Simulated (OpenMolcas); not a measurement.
Excited-state calculation, with input and output: CF2 (charge +1)

The run: excited-state calculation of CF2, charge +1, multiplicity 2, SMILES F[C+]F. Method and program: CASSCF/def2-TZVP (OpenMolcas 26.06).

The geometry comes from this level: PBE0-D4/def2-TZVP.

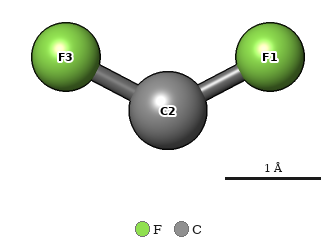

**Figure 1.** The structure (ball-and-stick view, seen on its broad side; atoms are numbered from 1 in the order of the input). Bond lengths as drawn: C–F 1.21 Å.

**Input**
```
* CF2 CASSCF
&GATEWAY
Coord
3
bohr
F      0.71641407     1.83866572     0.59751250
C      0.52101639    -0.41830977     0.24050544
F     -1.23744936    -1.42035595    -0.83803684
Basis=def2-TZVP
Group=NoSym
RICD
&SEWARD
&RASSCF
FileOrb=$CurrDir/step1.RasOrb
Spin=2
Nactel=17 0 0
Inactive=3
Ras2=12
CIRoot=3 3 1
OrbListing=Nothing
OrbAppear=Compact
```

Machine: 1 thread of AMD EPYC (Zen 3), 128 GiB of memory available, shared host.

Run as:
```bash
export MOLCAS_MEM=1860
pymolcas step2.inp > step2.log
```

**Output**
```
--- Start Module: gateway ---

                                              &GATEWAY

                       available to each process: 1.9 GB of memory, 1 thread

++    Symmetry information:
      ---------------------

                    Character Table for C1

                             E
                    a        1  x, y, xy, Rz, z, xz, Ry, yz, Rx, I
--

++    Basis set information:
      ----------------------

      Basis set label: F.DEF2-TZVP.........

      Electronic valence basis set:
      ------------------
      Associated Effective Charge   9.000000 au
      Associated Actual Charge      9.000000 au
      Nuclear Model: Point charge

      Shell  nPrim  nBasis  Cartesian Spherical Contaminant
         s      11       5        X
         p       6       3        X
         d       2       2                 X
         f       1       1                 X

      Basis set label: C.DEF2-TZVP.........

      Electronic valence basis set:
      ------------------
      Associated Effective Charge   6.000000 au
      Associated Actual Charge      6.000000 au
      Nuclear Model: Point charge

      Shell  nPrim  nBasis  Cartesian Spherical Contaminant
         s      11       5        X
         p       6       3        X
         d       2       2                 X
         f       1       1                 X

      Basis set label: F.DEF2-TZVP.........

      Electronic valence basis set:
      ------------------
      Associated Effective Charge   9.000000 au
      Associated Actual Charge      9.000000 au
      Nuclear Model: Point charge

      Shell  nPrim  nBasis  Cartesian Spherical Contaminant
         s      11       5        X
         p       6       3        X
         d       2       2                 X
         f       1       1                 X
--

++    Molecular structure info:
      -------------------------

                    ************************************************
                    **** Cartesian Coordinates / bohr, angstrom ****
                    ************************************************

     Center  Label                x              y              z                     x              y              z
        1      F1               0.716414       1.838666       0.597513              0.379110       0.972980       0.316190
        2      C2               0.521016      -0.418310       0.240505              0.275710      -0.221360       0.127270
        3      F3              -1.237449      -1.420356      -0.838037             -0.654830      -0.751620      -0.443470

                    ***************************************
                    *    InterNuclear Distances / bohr    *
                    ***************************************

               1 F1            2 C2            3 F3
    1 F1       0.000000
    2 C2       2.293376        0.000000
    3 F3       4.061971        2.293371        0.000000

                    *******************************************
                    *    InterNuclear Distances / angstrom    *
                    *******************************************

               1 F1            2 C2            3 F3
    1 F1       0.000000
    2 C2       1.213602        0.000000
    3 F3       2.149502        1.213600        0.000000

                    **************************************
                    *    Valence Bond Angles / degree    *
                    **************************************
                          Atom centers                 Phi
                      1 F1       2 C2       3 F3       124.65
--

            Nuclear Potential Energy             67.03325685 au

--- Stop Module: gateway /rc=_RC_ALL_IS_WELL_ ---

--- Start Module: seward ---

                                              &SEWARD

                       available to each process: 1.9 GB of memory, 1 thread

               SEWARD will generate:
                  Multipole Moment integrals up to order  2
                  Kinetic Energy integrals
                  Nuclear Attraction integrals (point charge)
                  One-Electron Hamiltonian integrals
                  Velocity integrals
                  Orbital angular momentum around ( -0.0729   0.0586  -0.0337 )
                  Velocity quadrupole around ( -0.0729   0.0586  -0.0337 )
                  RI decomposed two-electron repulsion integrals stored Cholesky style
                   - acCD auxiliary basis
                   - CD Threshold:   1.00E-04

                   Integrals are discarded if absolute value <: 1.00E-14
                   Integral cutoff threshold is set to       <: 1.00E-16

            Nuclear Potential Energy             67.03325685 au

      Basis set specifications :
      Symmetry species         a
      Basis functions           93

--- Stop Module: seward /rc=_RC_ALL_IS_WELL_ ---
--- Module seward spent 1 second ---

--- Start Module: rasscf ---

                                              &RASSCF

                       available to each process: 1.9 GB of memory, 1 thread

      Header of the ONEINT file:
      --------------------------

      OrdInt status: non-squared

      Cartesian coordinates in angstrom:
      -----------------------------------------------------
      No.  Label        X            Y            Z
      -----------------------------------------------------
       1   F1         0.37911000   0.97298000   0.31619000
       2   C2         0.27571000  -0.22136000   0.12727000
       3   F3        -0.65483000  -0.75162000  -0.44347000
      -----------------------------------------------------
      Nuclear repulsion energy =   67.03325685

++    Wave function specifications:
      -----------------------------

      Number of closed shell electrons           6
      Number of electrons in active shells      17
      Max number of holes in RAS1 space          0
      Max nr of electrons in RAS3 space          0
      Number of inactive orbitals                3
      Number of active orbitals                 12
      Number of secondary orbitals              78
      Spin quantum number                      0.5
      State symmetry                             1
--

++    Orbital specifications:
      -----------------------

      Symmetry species                           1
                                                 a
      Frozen orbitals                            0
      Inactive orbitals                          3
      Active orbitals                           12
      RAS1 orbitals                              0
      RAS2 orbitals                             12
      RAS3 orbitals                              0
      Secondary orbitals                        78
      Deleted orbitals                           0
      Number of basis functions                 93
--

++    CI expansion specifications:
      ----------------------------

      Number of CSFs                         56628
      Number of determinants                108900
      Number of root(s) required                 3
      Root chosen for geometry opt.              3
      CI roots used                              1     2     3
      weights                                0.333 0.333 0.333
      highest root included in the CI            3
      max. size of the explicit Hamiltonian    200
--

++    Optimization specifications:
      ----------------------------

      RASSCF algorithm: LK RI/DF
      Maximum number of macro iterations       200
      Maximum number of SX iterations          100
      Threshold for RASSCF energy            1.000E-08
      Threshold for max MO rotation          1.000E-01
      Threshold for max BLB element          1.000E-04
      Level shift parameter                  5.000E-01
      Make Quasi-Newton update
--

      The MO-coefficients are taken from the file:
      step1.RasOrb
      Title: RASSCF canonical orbitals for CASPT2

      Total molecular charge    1.00

      ************************************************************************************************************************
      *                                            Wave function control section                                             *
      ************************************************************************************************************************

                                         RASSCF iterations: Energy and convergence statistics
                                         ----------------------------------------------------

          iter iter root      energy       change     param      element    value   shift minimum  type update hh:mm:ss
 Nr of preliminary CI iterations:   5
 ###############################################################################
 ###    WARNING: Large orbital rotation.                                     ###
 ###############################################################################
      Molecular orbital  15 of symmetry 1 MO space 2  weight is    0.125221
 ###############################################################################
 ###    WARNING: Large orbital rotation.                                     ###
 ###############################################################################
      Molecular orbital  19 of symmetry 1 MO space 3  weight is    0.439776
        1   1  101    0  -236.23157799    0.00E+00   7.48E-01*   7  19 1  6.35E-02*  0.00   0.00    SX    NO    0:00:11
        2   6   72    0  -236.32270526   -9.11E-02* -2.51E-01*  12  18 1 -2.82E-02*  0.00   0.00    SX    NO    0:00:10
        3   4   19    0  -236.34399433   -2.13E-02*  1.04E-01*  14  18 1  9.09E-03*  0.00   0.00    SX    NO    0:00:07
        4   4   18    0  -236.34797136   -3.98E-03*  4.51E-02   14  18 1  3.82E-03*  0.00   0.00    SX    NO    0:00:07
        5   5   18    0  -236.34887129   -9.00E-04*  3.63E-02    6  18 1  1.96E-03*  0.00   1.92    LS   YES    0:00:07
        6   5   13    0  -236.34915002   -2.79E-04*  7.58E-03    7  32 1  1.51E-03*  0.00   1.19    QN   YES    0:00:08
        7   6   15    0  -236.34919006   -4.00E-05*  3.30E-03    7  32 1  4.96E-04*  0.00   1.39    QN   YES    0:00:08
        8   4   12    0  -236.34919585   -5.79E-06*  6.06E-04    6  26 1 -1.02E-04*  0.00   1.10    QN   YES    0:00:07
        9   5    9    0  -236.34919606   -2.12E-07* -1.68E-04    7  60 1  4.38E-05   0.00   1.22    QN   YES    0:00:06
       10   3    6    0  -236.34919608   -1.98E-08*  3.22E-05   12  31 1  6.86E-06   0.00   1.10    QN   YES    0:00:06
       11   1    5    0  -236.34919608   -4.48E-10  -7.17E-06    6  18 1  2.32E-06   0.00   0.81    QN   YES    0:00:03
      Convergence after 11 iterations
       12   1    5    0  -236.34919608   -3.74E-11  -7.17E-06    7  60 1 -4.16E-07   0.00   0.81    QN   YES    0:00:04

      ************************************************************************************************************************
                                                      Wave function printout:
                       occupation of active orbitals, and spin coupling of open shells (u,d: Spin up or down)
      ************************************************************************************************************************

      Note: transformation to natural orbitals
      has been made, which may change the order of the CSFs.

      printout of CI-coefficients larger than  0.05 for root  1
      energy=    -236.496155
      conf/sym  111111111111     Coeff  Weight
             1  22222222u000  -0.95987 0.92136
            15  22222220u200  -0.05413 0.00293
           212  22222u22du00   0.09625 0.00926
           215  22222u22ud00  -0.05462 0.00298
           575  2222u2222000   0.06188 0.00383
          2396  22222022u200  -0.05412 0.00293
          2605  2222ud222u00  -0.05695 0.00324

      printout of CI-coefficients larger than  0.05 for root  2
      energy=    -236.334288
      conf/sym  111111111111     Coeff  Weight
             4  222222220u00  -0.95134 0.90504
           211  22222u222000   0.07617 0.00580
           576  2222u222du00  -0.06815 0.00464
           579  2222u222ud00   0.11868 0.01408
           982  222u22u2dud0   0.05638 0.00318
          3655  222202222u00   0.10936 0.01196
          3955  222ud222uu0d  -0.06305 0.00398

      printout of CI-coefficients larger than  0.05 for root  3
      energy=    -236.217146
      conf/sym  111111111111     Coeff  Weight
             3  222222u22000   0.92222 0.85049
             5  2222222udu00   0.14323 0.02052
            10  2222222uud00  -0.10583 0.01120
            14  222222u20200  -0.16916 0.02861
           217  22222uu22d00  -0.05228 0.00273
           580  2222u22u2d00   0.07640 0.00584
           586  2222u2u2d200  -0.05339 0.00285
           670  2222u222d00u   0.05748 0.00330
           745  2222u222u00d   0.06281 0.00394
          1111  222u22u2200d   0.05389 0.00290
          1308  22u2222u2d00  -0.06815 0.00464
          1321  22u222d220u0  -0.05231 0.00274
          1473  22u22222u00d  -0.05460 0.00298

      Natural orbitals and occupation numbers for root  1
      sym 1:   1.999331   1.999429   1.990139   1.973292   1.979204   1.974769   1.988074   1.977548   1.009087   0.052839
               0.031951   0.024337

      Natural orbitals and occupation numbers for root  2
      sym 1:   1.999074   1.999259   1.987017   1.961085   1.937763   1.984978   1.981641   1.990633   0.095990   1.009866
               0.029043   0.023651

      Natural orbitals and occupation numbers for root  3
      sym 1:   1.999288   1.999294   1.952651   1.980024   1.985435   1.987172   1.072677   1.946062   1.868571   0.141537
               0.035880   0.031408

      ************************************************************************************************************************
      *                                                    Final results                                                     *
      ************************************************************************************************************************

++    Final optimization conditions:
      ------------------------------

      Average CI energy                            -236.34919608
      RASSCF energy for state  3                   -236.21714563
      Super-CI energy                                -0.00000000
      RASSCF energy change                            0.00000000
      Max change in MO coefficients              -7.107E-06
      Max non-diagonal density matrix element    -7.175E-06
      Maximum BLB matrix element                 -4.162E-07
      (orbital pair   7,  60 in symmetry   1)
      Norm of electronic gradient            1.924E-01
--

      Final state energy(ies):
      ------------------------

::    RASSCF root number  1 Total energy:   -236.49615505
::    RASSCF root number  2 Total energy:   -236.33428755
::    RASSCF root number  3 Total energy:   -236.21714563
      Von Neumann Entropy (Root   1) =  0.89401

      Mulliken population analysis for root number:  1
      -----------------------------------------------

++    Molecular charges:
      ------------------

      Mulliken charges per centre
      ---------------------------

                F1      C2      F3
      Total    8.8539  5.2921  8.8539

      N-E      0.1461  0.7079  0.1461

      Total electronic charge=   23.000000

      Total            charge=    1.000000
--

      Expectation values of various properties for root number:  1
      -----------------------------------------------------------

++    Molecular properties:
      ---------------------

      Charge (e):
                      =    1.0000
      Dipole Moment (debye):
      Origin of the operator (angstrom)=   -0.0386    0.0310   -0.0178
                   X=  7.5779E-01               Y= -6.0841E-01               Z=  3.4981E-01           Total=  1.0328E+00
      Center of Charge (angstrom)
                     X=    0.11917075               Y=   -0.09568264               Z=    0.05500893
      Quadrupole Moment (debye*angstrom):
      Origin of the operator (angstrom)=   -0.0386    0.0310   -0.0178
                  XX= -1.1617E+01              XY=  6.2364E-01              XZ=  2.4295E-01              YY= -1.0970E+01
                  YZ=  4.4966E-01              ZZ= -1.1750E+01
      In traceless form (debye*angstrom)
                  XX= -2.5700E-01              XY=  9.3546E-01              XZ=  3.6442E-01              YY=  7.1316E-01
                  YZ=  6.7449E-01              ZZ= -4.5616E-01
--

      Mulliken spin population analysis for root number:  1
      ---------------------------------------------------

++    Molecular charges:
      ------------------

      Mulliken spin population per centre
      ---------------------------

                F1      C2      F3
      Total    0.0719  0.8562  0.0719

      Total electronic spin=    1.000000
--

      Von Neumann Entropy (Root   2) =  0.98566

      Mulliken population analysis for root number:  2
      -----------------------------------------------

++    Molecular charges:
      ------------------

      Mulliken charges per centre
      ---------------------------

                F1      C2      F3
      Total    8.8283  5.3434  8.8283

      N-E      0.1717  0.6566  0.1717

      Total electronic charge=   23.000000

      Total            charge=    1.000000
--

      Expectation values of various properties for root number:  2
      -----------------------------------------------------------

++    Molecular properties:
      ---------------------

      Charge (e):
                      =    1.0000
      Dipole Moment (debye):
      Origin of the operator (angstrom)=   -0.0386    0.0310   -0.0178
                   X=  1.2441E+00               Y= -9.9887E-01               Z=  5.7431E-01           Total=  1.6957E+00
      Center of Charge (angstrom)
                     X=    0.22042520               Y=   -0.17697437               Z=    0.10174967
      Quadrupole Moment (debye*angstrom):
      Origin of the operator (angstrom)=   -0.0386    0.0310   -0.0178
                  XX= -1.0786E+01              XY= -2.6022E-02              XZ=  1.0677E+00              YY= -1.0149E+01
                  YZ=  2.7112E-01              ZZ= -1.2114E+01
      In traceless form (debye*angstrom)
                  XX=  3.4519E-01              XY= -3.9033E-02              XZ=  1.6015E+00              YY=  1.3010E+00
                  YZ=  4.0668E-01              ZZ= -1.6462E+00
--

      Mulliken spin population analysis for root number:  2
      ---------------------------------------------------

++    Molecular charges:
      ------------------

      Mulliken spin population per centre
      ---------------------------

                F1      C2      F3
      Total    0.0204  0.9592  0.0204

      Total electronic spin=    1.000000
--

      Von Neumann Entropy (Root   3) =  1.14941

      Mulliken population analysis for root number:  3
      -----------------------------------------------

++    Molecular charges:
      ------------------

      Mulliken charges per centre
      ---------------------------

                F1      C2      F3
      Total    8.6487  5.7026  8.6487

      N-E      0.3513  0.2974  0.3513

      Total electronic charge=   23.000000

      Total            charge=    1.000000
--

      Expectation values of various properties for root number:  3
      -----------------------------------------------------------

++    Molecular properties:
      ---------------------

      Charge (e):
                      =    1.0000
      Dipole Moment (debye):
      Origin of the operator (angstrom)=   -0.0386    0.0310   -0.0178
                   X= -1.1096E+00               Y=  8.9091E-01               Z= -5.1221E-01           Total=  1.5124E+00
      Center of Charge (angstrom)
                     X=   -0.26961064               Y=    0.21646722               Z=   -0.12445698
      Quadrupole Moment (debye*angstrom):
      Origin of the operator (angstrom)=   -0.0386    0.0310   -0.0178
                  XX= -1.2395E+01              XY=  2.5671E+00              XZ=  2.6535E-01              YY= -1.0185E+01
                  YZ=  1.6533E+00              ZZ= -1.2033E+01
      In traceless form (debye*angstrom)
                  XX= -1.2859E+00              XY=  3.8506E+00              XZ=  3.9803E-01              YY=  2.0284E+00
                  YZ=  2.4800E+00              ZZ= -7.4256E-01
--

      Mulliken spin population analysis for root number:  3
      ---------------------------------------------------

++    Molecular charges:
      ------------------

      Mulliken spin population per centre
      ---------------------------

                F1      C2      F3
      Total    0.5046 -0.0091  0.5046

      Total electronic spin=    1.000000
--

      Average orbitals are written to the RASORB file
      Natural orbitals for root   1 are written to the RASORB.1 file
      Natural orbitals for root   2 are written to the RASORB.2 file
      Natural orbitals for root   3 are written to the RASORB.3 file
      Spin density orbitals for root   1 are written to the SPDORB.1 file
      Spin density orbitals for root   2 are written to the SPDORB.2 file
      Spin density orbitals for root   3 are written to the SPDORB.3 file

--- Stop Module: rasscf /rc=_RC_ALL_IS_WELL_ ---
           step2.SpdOrb.1 step2.SpdOrb.2 step2.SpdOrb.3 xmldump
--- Module rasscf spent 1 minute 35 seconds ---

.##################.
.# Happy landing! #.
.##################.

    Timing: Wall=96.94 User=93.08 System=3.68
```

**Summary**

| quantity | value |
| --- | --- |
| outcome | converged |
| total energy | −236.496155 hartree |
| CASSCF energy | −236.496155 hartree |
| basis functions | 93 |
| wall time | 97 s |
| peak memory | 0.081 GiB |

**Remarks**

Further notes kept with the run: an active orbital turned away from the chosen space.
